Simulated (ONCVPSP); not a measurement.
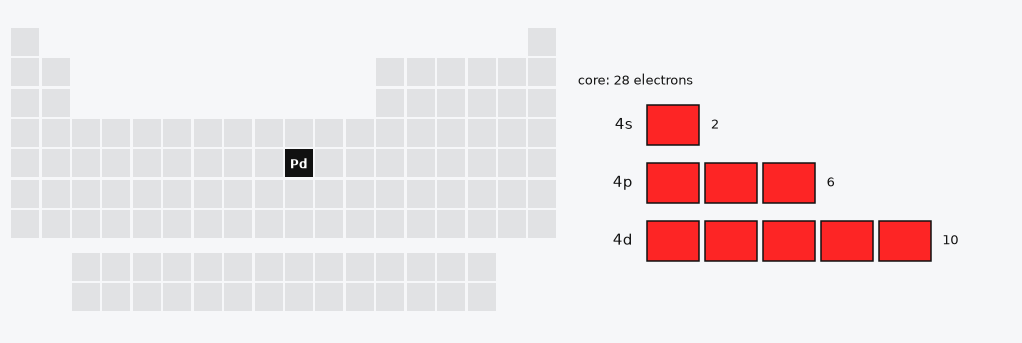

Left, the place of palladium in the periodic table; right, the valence shells of the reference configuration: a box for each of the 2l + 1 orbitals, shaded by the share of the shell that is filled, with the electron count at the right. The shells are those of the unaltered input.

**Run report: Pd, pseudopotential generation**

Palladium (Pd, Z = 46), core [Ar] 3d10, reference valence 4s2 4p6 4d10, valence charge 18. (This line and the method describe the unaltered input from which the odd one was made.) Level asked for: ONCV potential, LDA (Perdew-Zunger), fully relativistic, made with ONCVPSP 4.0.1.

**What the run reported**

| quantity | value |
| --- | --- |
| outcome | refused by the program |
| hardware | 1 CPU thread, shared host |

**Diagnosis**

One thing in this input was made wrong on purpose: 1 shell moved into the core by nc and nv alone. The generator stopped with the message “test_data: negative ion, test configuration 1”. In words: the program takes no negative ions as test configurations.

**Input**
```
# ATOM AND REFERENCE CONFIGURATION
# atsym  z   nc   nv     iexc    psfile
  Pd 46.00    7    2        3      upf
#
#   n    l    f
    1    0    2.00
    2    0    2.00
    2    1    6.00
    3    0    2.00
    3    1    6.00
    3    2   10.00
    4    0    2.00
    4    1    6.00
    4    2   10.00
#
# PSEUDOPOTENTIAL AND OPTIMIZATION
# lmax
    2
#
#   l,   rc,      ep,       ncon, nbas, qcut
    0    1.05    0.00    4    7    5.50
    1    1.20    0.00    5    9    7.10
    2    1.50    0.00    4    9   12.10
#
# LOCAL POTENTIAL
# lloc, lpopt,  rc(5),   dvloc0
    4    5    0.90    4.00
#
# VANDERBILT-KLEINMAN-BYLANDER PROJECTORs
# l, nproj, debl
    0    2    3.40
    1    2    3.10
    2    3    4.00
#
# MODEL CORE CHARGE
# icmod, fcfact, rcfact
    0    0.00    0.00
#
# LOG DERIVATIVE ANALYSIS
# epsh1, epsh2, depsh
   -5.00    5.00    0.04
#
# OUTPUT GRID
# rlmax, drl
    6.00    0.01
#
# TEST CONFIGURATIONS
# ncnf
    4
# nvcnf
#   n    l    f
    3
    4    0    2.00
    4    1    6.00
    4    2    9.00
#
    3
    4    0    2.00
    4    1    6.00
    4    2    8.00
#
    3
    4    0    2.00
    4    1    6.00
    4    2    7.00
#
    3
    4    0    1.00
    4    1    6.00
    4    2   10.00
#
```

Launched with:
```bash
oncvpspr.x < Pd.dat > Pd.out
```

**Output (extracts)**
```
ONCVPSP  (Optimized Norm-Conservinng Vanderbilt PSeudopotential)
relativistic version 4.0.1

ONCVPSP  (Optimized Norm-Conservinng Vanderbilt PSeudopotential)
relativistic version 4.0.1 03/01/2019

While it is not required under the terms of the GNU GPL, it is
suggested that you cite D. R. Hamann, Phys. Rev. B 88, 085117 (2013)
in any publication utilizing these pseudopotentials.

test_data: negative ion, test configuration   1
test_data: negative ion, test configuration   4
ERROR: test_data found   2 ERROR; stopping
```

Run time: the ONCVPSP run behind this lasted 0.01 s of wall time on one thread (processor not recorded).
